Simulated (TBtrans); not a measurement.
# Eigenchannels: Zr chain with an S atom on top of one atom

The transmission of a Zr chain with an S atom on top of one atom is taken apart here into eigenchannels, independent ways through the junction (PBE in SIESTA and TBtrans, DZP basis). They are numbered by size at each energy, so that one number can stand for different waves at different energies. At some energies further channels pass something, which are left out here. The atoms stand where they were built, without relaxation. Both spins are treated alike.

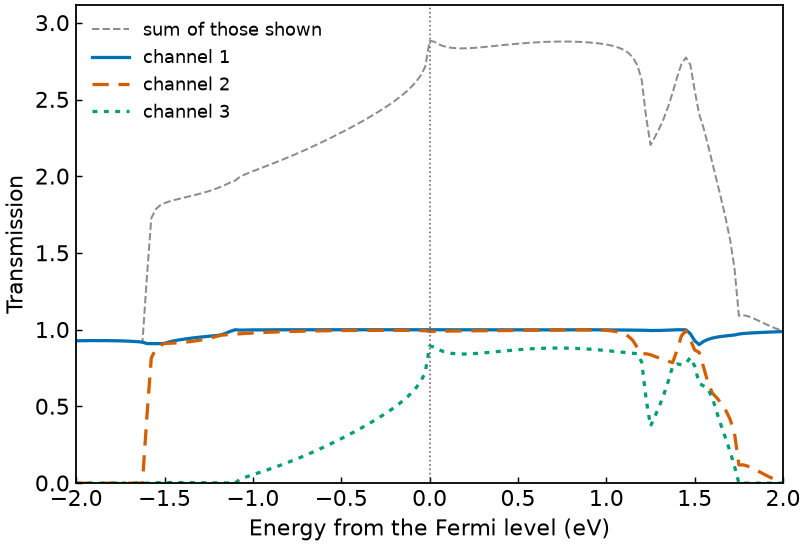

At the Fermi level channel 1, channel 2 and channel 3 pass 1.00, 0.99 and 0.89 of an electron wave for each spin. In this window channel 2 passes more than a tenth only between −1.60 and 1.80 eV. The leads are straight, evenly spaced chains, which a free chain of such atoms needn't be.

Values given without a source come from calculations.

The run (TBtrans, transmission, PBE, Zr11S, 12 atoms, k-mesh 1×1×2, basis DZP, transverse mesh 1×1) took 2.8 s on 2 MPI ranks of Arm Neoverse V1, shared host. The earlier runs whose files it reads are not counted.
